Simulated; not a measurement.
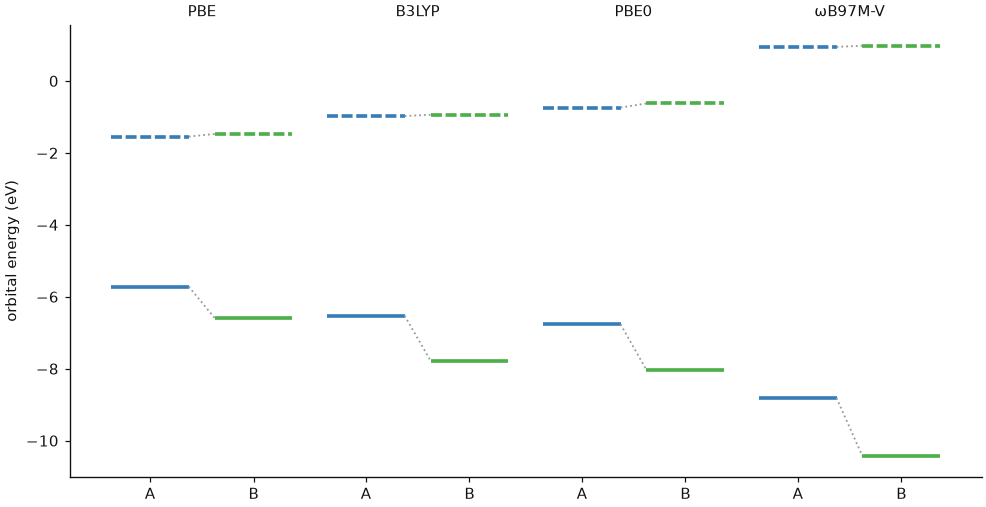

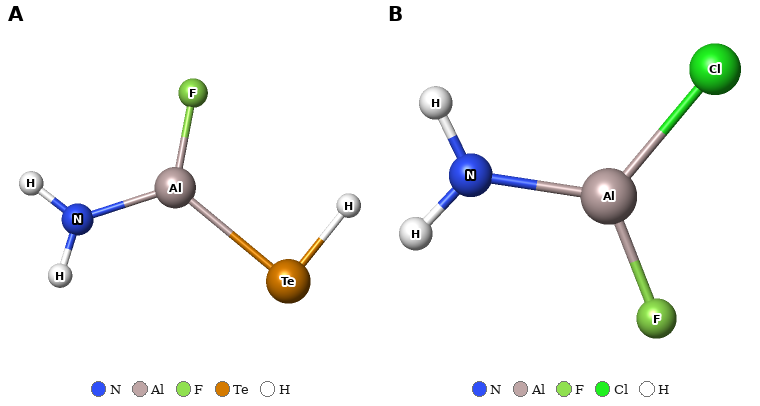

One change: A, AlNH₃TeF (SMILES [NH2][Al]([F])[TeH]), becomes B, AlNH₂ClF (SMILES [NH2][Al]([F])[Cl]). TeH on Al is replaced by Cl. HOMO (solid) and LUMO (dashed) computed in def2-TZVPP at PBE0-D4/def2-TZVP geometries, both minima by their frequencies, gas phase. Empty levels above zero depend strongly on the basis.

What does the change do to HOMO and LUMO?

PBE: the HOMO falls by 0.87 eV, the LUMO rises by 0.07 eV, and the separation goes from 4.17 to 5.11 eV. B3LYP: the HOMO falls by 1.25 eV, the LUMO rises by 0.03 eV, and the separation goes from 5.55 to 6.84 eV. PBE0: the HOMO falls by 1.27 eV, the LUMO rises by 0.12 eV, and the separation goes from 6.03 to 7.41 eV. ωB97M-V: the HOMO falls by 1.62 eV, the LUMO rises by 0.03 eV, and the separation goes from 9.76 to 11.41 eV.

Do the functionals agree on the effect?

They agree on the direction for both levels; the HOMO shift lies between −1.62 and −0.87 eV and the LUMO shift between 0.03 and 0.12 eV, while the separations themselves differ by up to 6.3 eV between functionals.

Note: core potentials past krypton; spin-orbit coupling is left out, and with Te it can shift these values.
